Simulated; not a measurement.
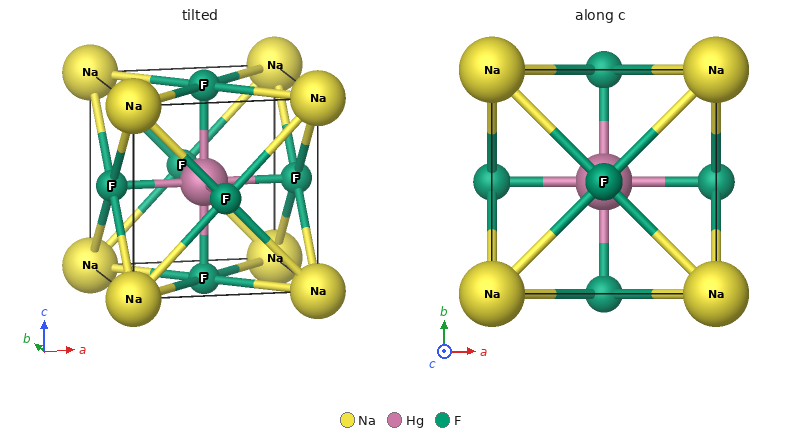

Ball-and-stick representation of a periodic structure, projected slightly off an axis and along the c axis. The conventional unit cell is drawn as a box.

NaHgF3, space group P4/mmm (No. 123), a = 4.409 Å, b = 4.409 Å, c = 4.568 Å, α = 90.00°, β = 90.00°, γ = 90.00°. The structure was taken from a structure type filled with these elements by a generator (whether the compound takes this form wasn't checked). The cell was then strained or its atoms displaced on purpose. It was run through an electronic-structure code as a DFT input.

This one geometry was computed with an electronic-structure code (DFT, plane waves, PAW) at three levels of theory: PBE, HSE06 and r2SCAN. It was relaxed with r2SCAN and then strained.

Which level gives the highest pressure at this volume, and what does that say about its equilibrium volume?

Highest: PBE (4.1 GPa), which points to the largest equilibrium volume. Lowest, with the smallest volume: HSE06 (2.2 GPa) and r2SCAN (1.7 GPa). Levels within 0.5 GPa of each other can't be told apart.

How does the band gap change with the level of theory?

PBE: a gap of 0.15 eV, indirect; r2SCAN: a gap of 0.69 eV, indirect; HSE06: a gap of 1.84 eV, indirect.

Collect the results in a table.

| level | cutoff (eV) | k-mesh of the run's cell | gap (eV) | pressure (GPa) |
| --- | --- | --- | --- | --- |
| PBE | 420 | 6×6×6 | 0.15 | 4.1 |
| HSE06 | 420 | 4×4×4 | 1.84 | 2.2 |
| r2SCAN | 500 | 6×6×6 | 0.69 | 1.7 |

Gaps are taken on the k-mesh, the band path or extra points of each run.

Wall time of the runs with 5 atoms in the input: PBE single point, 6.5 s; r2SCAN single point, 18 s; HSE06 single point, 1.7 min. They ran on 2 threads of Arm Neoverse N1. Launch command: `dft run input.yaml --threads 2 --pin off --max-ram 2211MiB --backend cpu --events-out ev --progress --plain --runs-dir out`. Each time covers all that its run computed. The hosts were shared with other jobs. The program was a development build.
